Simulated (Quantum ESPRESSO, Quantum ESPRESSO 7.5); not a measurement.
## 2H-MoSSe, 2 layers, AA' stacking, stepped through the field along the normal

Aim: how the results for 2H-MoSSe, 2 layers, AA' stacking change with the field along the normal.

Method: plane-wave DFT, PBE, GBRV ultrasoft pseudopotentials (geometry by pw.x at PBE-D3(BJ), GBRV ultrasoft), in Quantum ESPRESSO 7.5.

## (1) Starting point

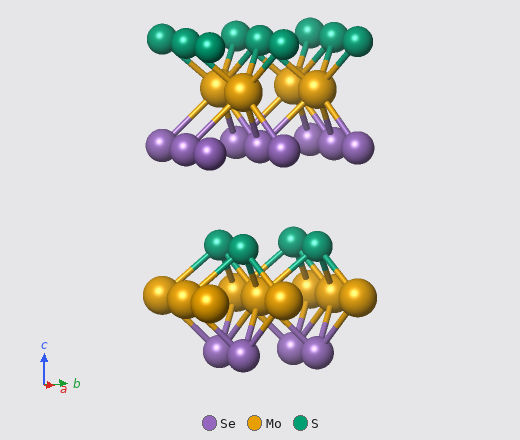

The starting structure, seen from the side, with the c axis up (selenium purple, molybdenum orange, sulfur teal). 2×2×1 cells are drawn. Bonds to atoms that aren't drawn are left out. Some periodic images of atoms are drawn too.

The cell holds 6 atoms: 2 Se, 2 Mo and 2 S. Cell: a = 3.250 Å, b = 3.250 Å, c = 26.986 Å, α = 90.0°, β = 90.0°, γ = 120.0°. It derives from MoSSe. Vacuum lies along c.

Coordinates:

```cif
data_structure
_symmetry_space_group_name_H-M 'P 1'
_symmetry_Int_Tables_number 1
_cell_length_a 3.2500
_cell_length_b 3.2500
_cell_length_c 26.9861
_cell_angle_alpha 90.000
_cell_angle_beta 90.000
_cell_angle_gamma 120.000
_cell_volume 246.85
loop_
_atom_site_label
_atom_site_type_symbol
_atom_site_fract_x
_atom_site_fract_y
_atom_site_fract_z
_atom_site_occupancy
Se1 Se 0.33333 0.66667 0.31498 1
Mo2 Mo 0.00000 0.00000 0.38199 1
S3 S 0.33333 0.66667 0.44071 1
Se4 Se 0.00000 0.00000 0.55929 1
Mo5 Mo 0.33333 0.66667 0.62630 1
S6 S 0.00000 0.00000 0.68502 1
```

Set-up: Cell and atoms are relaxed without a field with a D3(BJ) correction and then held. Sawtooth field with dipole correction, 17 Å of vacuum in the starting cell, Fermi-Dirac smearing of 0.002 Ry; bands along a path at each field.

Members -0.05, 0.1, -0.1, 0.2, -0.2, 0.3 and -0.3 took the same steps and show in the table alone.

This sheet is a model structure: its symmetry is held, and its stability is not tested here.

## (2) Relaxing cell and ions of the reference

What the set-up leaves free in this member is relaxed.

Contents of ref.relax.in:

```
&control
  prefix = 'ref.relax'
  outdir = './out'
  pseudo_dir = './pseudo'
  nstep = 80
  forc_conv_thr = 0.0004
  calculation = 'vc-relax'
  etot_conv_thr = 1e-06
/
&system
  ibrav = 0
  nat = 6
  ntyp = 3
  ecutwfc = 50
  ecutrho = 250
  vdw_corr = 'grimme-d3'
  dftd3_version = 4
  occupations = 'smearing'
  smearing = 'fd'
  degauss = 0.004
/
&electrons
  conv_thr = 1e-09
  mixing_beta = 0.4
  electron_maxstep = 120
  mixing_mode = 'plain'
/
&ions
/
&cell
  cell_dofree = '2Dxy'
  press_conv_thr = 0.3
/
ATOMIC_SPECIES
  Se  78.9710  se_pbe_v1.uspp.F.UPF
  Mo  95.9500  mo_pbe_v1.uspp.F.UPF
  S   32.0600  s_pbe_v1.4.uspp.F.UPF
CELL_PARAMETERS angstrom
  3.25000000000000 0.00000000000000 0.00000000000000
  -1.62500000000000 2.81458256229943 0.00000000000000
  0.00000000000000 0.00000000000000 26.98614275648262
ATOMIC_POSITIONS crystal
  Se  0.333333333300 0.666666666700 0.314976470580
  Mo  0.000000000000 0.000000000000 0.381989584773
  S   0.333333333300 0.666666666700 0.440710311420
  Se  0.000000000000 0.000000000000 0.559289688580
  Mo  0.333333333300 0.666666666700 0.626302802773
  S   0.000000000000 0.000000000000 0.685023529420
K_POINTS automatic
  12 12 1 0 0 0
```

On the command line:

```console
$ OMP_NUM_THREADS=1 mpirun -n 4 pw.x -nk 4 -in ref.relax.in > ref.relax.out
```

Log:

```text
Program PWSCF v.7.5 starts
[citation notice left out]

     Parallel version (MPI & OpenMP), running on       4 processor cores
     Number of MPI processes:                 4
     Threads/MPI process:                     1

     MPI processes distributed on     1 nodes
[...]
Current dimensions of program PWSCF are:
     Max number of different atomic species (ntypx) = 10
     Max number of k-points (npk) =  40000
     Max angular momentum in pseudopotentials (lmaxx) =  4
     Message from routine setup:
     using ibrav=0 with symmetry is DISCOURAGED, use correct ibrav instead

     K-points division:     npool     =       4
     Subspace diagonalization in iterative solution of the eigenvalue problem:
     a serial algorithm will be used

     G-vector sticks info
     --------------------
     sticks:   dense  smooth     PW     G-vecs:    dense   smooth      PW
     Sum         649     511    163               111329    79447   13139

     Using Slab Decomposition

     bravais-lattice index     =            0
     lattice parameter (alat)  =       6.1416  a.u.
     unit-cell volume          =    1665.8457 (a.u.)^3
     number of atoms/cell      =            6
     number of atomic types    =            3
     number of electrons       =        52.00
     number of Kohn-Sham states=           31
     kinetic-energy cutoff     =      50.0000  Ry
     charge density cutoff     =     250.0000  Ry
     scf convergence threshold =      1.0E-09
     mixing beta               =       0.4000
     number of iterations used =            8  plain     mixing
     energy convergence thresh.=      1.0E-06
     force convergence thresh. =      4.0E-04
     press convergence thresh. =      3.0E-01
     Exchange-correlation=  SLA  PW   PBX  PBC
                           (   1   4   3   4   0   0   0)
     nstep                     =           80

     celldm(1)=   6.141610  celldm(2)=   0.000000  celldm(3)=   0.000000
     celldm(4)=   0.000000  celldm(5)=   0.000000  celldm(6)=   0.000000

     crystal axes: (cart. coord. in units of alat)
               a(1) = (   1.000000   0.000000   0.000000 )
               a(2) = (  -0.500000   0.866025   0.000000 )
               a(3) = (   0.000000   0.000000   8.303429 )

     reciprocal axes: (cart. coord. in units 2 pi/alat)
               b(1) = (  1.000000  0.577350 -0.000000 )
               b(2) = (  0.000000  1.154701  0.000000 )
               b(3) = (  0.000000 -0.000000  0.120432 )

     PseudoPot. # 1 for Se read from file:
     ./pseudo/se_pbe_v1.uspp.F.UPF
     Pseudo is Ultrasoft + core correction, Zval =  6.0
     Generated by new atomic code, or converted to UPF format
     Using radial grid of  877 points,  6 beta functions with:
                l(1) =   0
                l(2) =   0
                l(3) =   1
                l(4) =   1
                l(5) =   2
                l(6) =   2
     Q(r) pseudized with  8 coefficients,  rinner =    1.300   1.300   1.300
                                                       1.300   1.300

     PseudoPot. # 2 for Mo read from file:
     ./pseudo/mo_pbe_v1.uspp.F.UPF
     Pseudo is Ultrasoft + core correction, Zval = 14.0
     Generated by new atomic code, or converted to UPF format
     Using radial grid of  889 points,  6 beta functions with:
                l(1) =   0
                l(2) =   0
                l(3) =   1
                l(4) =   1
                l(5) =   2
                l(6) =   2
     Q(r) pseudized with  6 coefficients,  rinner =    1.000   1.000   1.000
                                                       1.000   1.000

     PseudoPot. # 3 for S  read from file:
     ./pseudo/s_pbe_v1.4.uspp.F.UPF
     Pseudo is Ultrasoft + core correction, Zval =  6.0
     Generated by new atomic code, or converted to UPF format
     Using radial grid of  907 points,  6 beta functions with:
                l(1) =   0
                l(2) =   0
                l(3) =   1
                l(4) =   1
                l(5) =   2
                l(6) =   2
     Q(r) pseudized with  8 coefficients,  rinner =    1.300   1.300   1.300
                                                       1.300   1.300

     atomic species   valence    mass     pseudopotential
     Se                6.00    78.97100     Se( 1.00)
     Mo               14.00    95.95000     Mo( 1.00)
     S                 6.00    32.06000     S ( 1.00)

      6 Sym. Ops. (no inversion) found

   Cartesian axes

     site n.     atom                  positions (alat units)
         1        Se     tau(   1) = (  -0.0000000   0.5773503   2.6153846  )
         2        Mo     tau(   2) = (   0.0000000   0.0000000   3.1718232  )
         3        S      tau(   3) = (  -0.0000000   0.5773503   3.6594066  )
         4        Se     tau(   4) = (   0.0000000   0.0000000   4.6440220  )
         5        Mo     tau(   5) = (  -0.0000000   0.5773503   5.2004606  )
         6        S      tau(   6) = (   0.0000000   0.0000000   5.6880439  )

     --------------------------------------------
     DFT-D3 Dispersion Correction (3-body terms):
     --------------------------------------------
       Reference C6 values for interpolation:

         atom   Coordination number   C6
         S          0.000           268.01
         S          0.995           261.99
         S          1.990           251.62
         Se         0.000           427.35
         Se         0.990           427.57
         Se         1.981           421.05
         Mo         0.000          1691.79
         Mo         1.942          1004.01
         Mo        11.056           674.22

       Values used:

         atom   Coordination number  R0_AB[au]  C6      C8
         Se         4.067            3.332    421.05  29958.36
         Mo         9.358            3.547    674.22  77634.20
         S          3.544            3.128    251.62  12327.25
         Se         4.145            3.332    421.05  29958.36
         Mo         9.354            3.547    674.22  77634.20
         S          3.469            3.128    251.62  12327.25

         Molecular C6 ( Ry / a.u.^6 ) =     15532.08

     number of k points=    19  Fermi-Dirac smearing, width (Ry)=  0.0040
                       cart. coord. in units 2pi/alat
        k(    1) = (   0.0000000   0.0000000   0.0000000), wk =   0.0138889
        k(    2) = (   0.0000000   0.0962250   0.0000000), wk =   0.0833333
        k(    3) = (   0.0000000   0.1924501   0.0000000), wk =   0.0833333
        k(    4) = (   0.0000000   0.2886751   0.0000000), wk =   0.0833333
[...]
atom    5 type  2   force =     0.00000000    0.00000000   -0.00834694
     atom    6 type  3   force =    -0.00000000    0.00000000   -0.03045626

     Total force =     0.067755     Total SCF correction =     0.000080

     Computing stress (Cartesian axis) and pressure

     negative rho (up, down):  2.805E-03 0.000E+00
          total   stress  (Ry/bohr**3)                   (kbar)     P=      -26.28
  -0.00012791  -0.00000000   0.00000000          -18.82       -0.00        0.00
  -0.00000000  -0.00012791   0.00000000           -0.00      -18.82        0.00
   0.00000000   0.00000000  -0.00028009            0.00        0.00      -41.20

     Energy error            =      1.2E-02 Ry
     Gradient error          =      3.8E-02 Ry/Bohr
     Cell gradient error     =      1.9E+01 kbar

     number of scf cycles    =   2
     number of bfgs steps    =   1

     enthalpy           old  =    -414.5635039542 Ry
     enthalpy           new  =    -414.5755724716 Ry

     CASE: enthalpy          _new < enthalpy          _old

     new trust radius        =       0.0663020375 bohr
     new conv_thr            =       0.0000000010 Ry

     new unit-cell volume =   1630.36305 a.u.^3 (   241.59488 Ang^3 )
     density =      2.84526 g/cm^3

CELL_PARAMETERS (angstrom)
   3.215201082  -0.000000000   0.000000000
  -1.607600541   2.784445815   0.000000000
   0.000000000   0.000000000  26.986142756

ATOMIC_POSITIONS (crystal)
Se               0.3333333333        0.6666666667        0.3174585393
Mo              -0.0000000000       -0.0000000000        0.3814560768
S                0.3333333333        0.6666666667        0.4389169803
Se               0.0000000000        0.0000000000        0.5616445317
Mo               0.3333333333        0.6666666667        0.6256829902
S                0.0000000000        0.0000000000        0.6831332693

[...]
NEW-OLD atomic charge density approx. for the potential
     New effective cutoffs (rho, wfc):  255.01   51.08

     negative rho (up, down):  2.702E-03 0.000E+00

     total cpu time spent up to now is      149.8 secs

     per-process dynamical memory:   126.5 Mb

     Self-consistent Calculation

     iteration #  1     ecut=    50.00 Ry     beta= 0.40
     Davidson diagonalization with overlap
     ethr =  1.00E-06,  avg # of iterations =  9.7

     negative rho (up, down):  2.699E-03 0.000E+00

     total cpu time spent up to now is      158.8 secs

     total energy              =    -414.58160947 Ry
     estimated scf accuracy    <       0.00177259 Ry

[...]
iteration # 13     ecut=    50.00 Ry     beta= 0.40
[...]
negative rho (up, down):  2.689E-03 0.000E+00

[...]
End of self-consistent calculation

[...]
the Fermi energy is     2.6875 ev

!    total energy              =    -414.58232545 Ry
     estimated scf accuracy    <          2.1E-10 Ry
     smearing contrib. (-TS)   =      -0.00000055 Ry
     internal energy E=F+TS    =    -414.58232490 Ry

     The total energy is F=E-TS. E is the sum of the following terms:
     one-electron contribution =   -2900.23245862 Ry
     hartree contribution      =    1456.59493015 Ry
     xc contribution           =    -115.11568756 Ry
     ewald contribution        =    1144.33148592 Ry
     DFT-D3 Dispersion         =      -0.16059479 Ry

     convergence has been achieved in  13 iterations

     negative rho (up, down):  2.689E-03 0.000E+00

     Forces acting on atoms (cartesian axes, Ry/au):

     atom    1 type  1   force =     0.00000000    0.00000000    0.01142726
     atom    2 type  2   force =     0.00000000    0.00000000    0.00212530
     atom    3 type  3   force =     0.00000000    0.00000000   -0.01019186
     atom    4 type  1   force =     0.00000000    0.00000000    0.00920632
     atom    5 type  2   force =     0.00000000    0.00000000   -0.00030465
     atom    6 type  3   force =    -0.00000000   -0.00000000   -0.01226237

     Total force =     0.021776     Total SCF correction =     0.000034

     Computing stress (Cartesian axis) and pressure

     negative rho (up, down):  2.689E-03 0.000E+00
          total   stress  (Ry/bohr**3)                   (kbar)     P=       -8.25
  -0.00002969   0.00000000   0.00000000           -4.37        0.00        0.00
  -0.00000000  -0.00002969   0.00000000           -0.00       -4.37        0.00
  -0.00000000  -0.00000000  -0.00010880           -0.00       -0.00      -16.00

     Energy error            =      6.8E-03 Ry
     Gradient error          =      1.2E-02 Ry/Bohr
     Cell gradient error     =      4.4E+00 kbar

     number of scf cycles    =   3
     number of bfgs steps    =   2

     enthalpy           old  =    -414.5755724716 Ry
     enthalpy           new  =    -414.5823254536 Ry

     CASE: enthalpy          _new < enthalpy          _old

     new trust radius        =       0.0282484670 bohr
     new conv_thr            =       0.0000000003 Ry

     new unit-cell volume =   1623.61065 a.u.^3 (   240.59428 Ang^3 )
     density =      2.85709 g/cm^3

CELL_PARAMETERS (angstrom)
   3.208536045  -0.000000000   0.000000000
  -1.604268023   2.778673724   0.000000000
   0.000000000   0.000000000  26.986142756

ATOMIC_POSITIONS (crystal)
Se               0.3333333333        0.6666666667        0.3180124697
Mo               0.0000000000        0.0000000000        0.3814730607
S                0.3333333333        0.6666666667        0.4384572804
Se               0.0000000000        0.0000000000        0.5621229538
Mo               0.3333333333        0.6666666667        0.6256213846
S                0.0000000000        0.0000000000        0.6826052384

[...]
NEW-OLD atomic charge density approx. for the potential
     New effective cutoffs (rho, wfc):  256.05   51.29

     negative rho (up, down):  2.650E-03 0.000E+00

     total cpu time spent up to now is      210.3 secs

     per-process dynamical memory:   126.5 Mb

[...]
!    total energy              =    -414.58295533 Ry
[...]
Total force =     0.003615     Total SCF correction =     0.000084
[...]
number of bfgs steps    =   3
[...]
new trust radius        =       0.0030905127 bohr
[...]
!    total energy              =    -414.58298015 Ry
[...]
Total force =     0.003059     Total SCF correction =     0.000010
[...]
number of bfgs steps    =   4
[...]
new trust radius        =       0.0033995639 bohr
[...]
!    total energy              =    -414.58300485 Ry
[...]
Total force =     0.003211     Total SCF correction =     0.000036
[...]
number of bfgs steps    =   5
[...]
new trust radius        =       0.0050993459 bohr
[...]
Total force =     0.009104     Total SCF correction =     0.000027
[...]
number of bfgs steps    =  14
[...]
new trust radius        =       0.1153857971 bohr
[...]
!    total energy              =    -414.58407063 Ry
[...]
Total force =     0.009008     Total SCF correction =     0.000044
[...]
number of bfgs steps    =  15
[...]
new trust radius        =       0.0278844317 bohr
[...]
Self-consistent Calculation

     iteration #  1     ecut=    50.00 Ry     beta= 0.40
     Davidson diagonalization with overlap
     ethr =  1.00E-06,  avg # of iterations =  7.8

     negative rho (up, down):  2.785E-03 0.000E+00

     total cpu time spent up to now is     1001.7 secs

     total energy              =    -414.58415043 Ry
     estimated scf accuracy    <       0.00010486 Ry

[...]
iteration #  5     ecut=    50.00 Ry     beta= 0.40
[key lines of the parts left out:]
total energy              =    -414.58418714 Ry
the Fermi energy is     2.6989 ev
convergence has been achieved in  15 iterations
```

Run time: 22 min. Hardware: 4 MPI ranks of Arm Neoverse V1, shared host; peak memory 1 GiB; 88 min of CPU time.

Step by step:

| step | energy less that of the first step (eV) | largest force (eV/Å) | volume (Å³) |
| --- | --- | --- | --- |
| 1 | 0.0000 | 1.5497 | 246.85 |
| 2 | -0.1642 | 0.9794 | 244.31 |
| 3 | -0.2561 | 0.3153 | 241.59 |
| 4 | -0.2647 | 0.0634 | 240.59 |
| 5 | -0.2650 | 0.0459 | 240.78 |
| 6 | -0.2653 | 0.0523 | 240.98 |
| 7 | -0.2658 | 0.0557 | 241.28 |
| 8 | -0.2663 | 0.0594 | 241.66 |
| 9 | -0.2667 | 0.0550 | 242.12 |
| 10 | -0.2672 | 0.0566 | 242.50 |
| 11 | -0.2678 | 0.0622 | 242.76 |
| 12 | -0.2688 | 0.0840 | 243.02 |
| 13 | -0.2706 | 0.1072 | 243.26 |
| 14 | -0.2733 | 0.1293 | 243.46 |
| 15 | -0.2770 | 0.1422 | 243.55 |
| 16 | -0.2798 | 0.1262 | 243.33 |
| 17 | -0.2815 | 0.0930 | 242.80 |
| 18 | -0.2828 | 0.0179 | 241.73 |
| 19 | -0.2828 | 0.0068 | 241.74 |
| 20 | -0.2828 | 0.0012 | 241.76 |
| 21 | -0.2824 | 0.0010 | 241.76 |

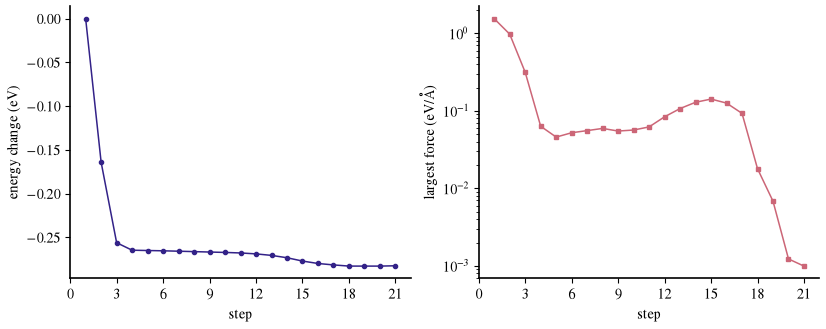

Energy and largest force along the relaxation.

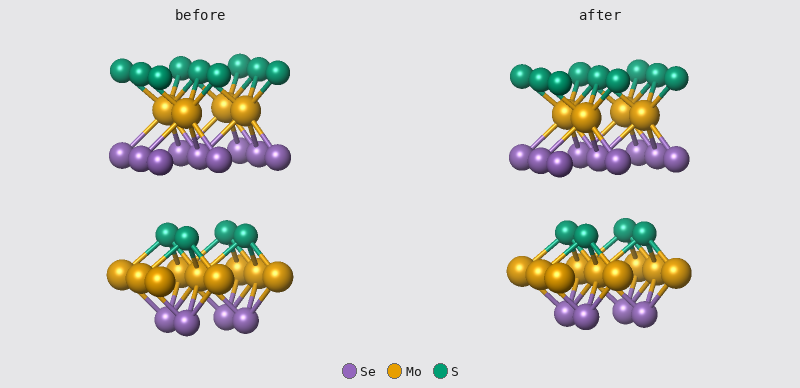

The structure before and after the relaxation, drawn at the same scale. Bonds to atoms that aren't drawn are left out.

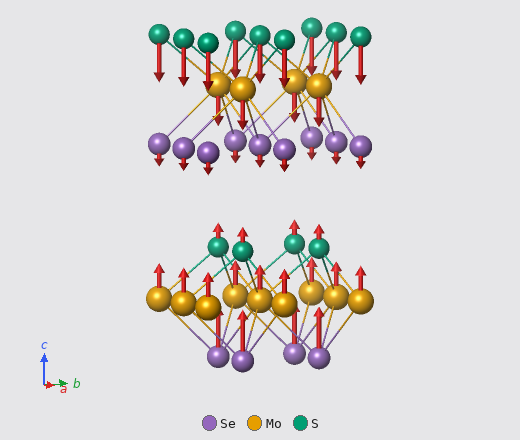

Displacements in the relaxation, exaggerated, measured against the changing cell; the longest in the cell stands for 0.24 Å. Bonds to atoms that aren't drawn are left out. 2×2×1 cells are drawn. Some periodic images of atoms are drawn too.

| cell as run | before | after | change |
| --- | --- | --- | --- |
| a (Å) | 3.250 | 3.216 | -1.0 % |
| b (Å) | 3.250 | 3.216 | -1.0 % |

The atoms that moved most (Å, along periodic axes as changes of fractional coordinates times the final cell, across vacuum about the mean position):

| atom | dx | dy | dz | length |
| --- | --- | --- | --- | --- |
| Se1 | 0.000 | 0.000 | 0.244 | 0.244 |
| S6 | 0.000 | 0.000 | -0.228 | 0.228 |
| Mo5 | 0.000 | 0.000 | -0.176 | 0.176 |
| Mo2 | 0.000 | 0.000 | 0.144 | 0.144 |
| S3 | 0.000 | 0.000 | 0.091 | 0.091 |
| Se4 | 0.000 | 0.000 | -0.076 | 0.076 |

Final coordinates:

```xyz
6
Lattice="3.2163 0.0000 0.0000 -1.6082 2.7854 0.0000 0.0000 0.0000 26.9861" Properties=species:S:1:pos:R:3
Se    0.0000    1.8569    8.7441
Mo    0.0000    0.0000   10.4529
S     0.0000    1.8569   11.9844
Se    0.0000    0.0000   15.0170
Mo    0.0000    1.8569   16.7258
S     0.0000    0.0000   18.2581
```

 The last row is no step: it is a fresh SCF in the final cell with a new plane-wave basis, +0 meV from the row before.

Numbers from this step:

```
free energy  : -5640.7062 eV
Fermi energy : 2.732 eV
```

(Part 1 of 4 ends here.)

[Logs are printed without paths, hosts, clocks, repeated set-up lines and the standing remarks that a program may print on its own settings, such as how far it seeks lower states.]

[Hosts, paths, dates, database ids (printed as entryN), source tags and the programs' standing remarks are cut or masked in the printed files.]

[Maps of the electrostatic potential energy from the unnamed code leave out the sawtooth potential of an applied field or a dipole correction, so their vacuum need not be flat; planar profiles and work functions include it.]
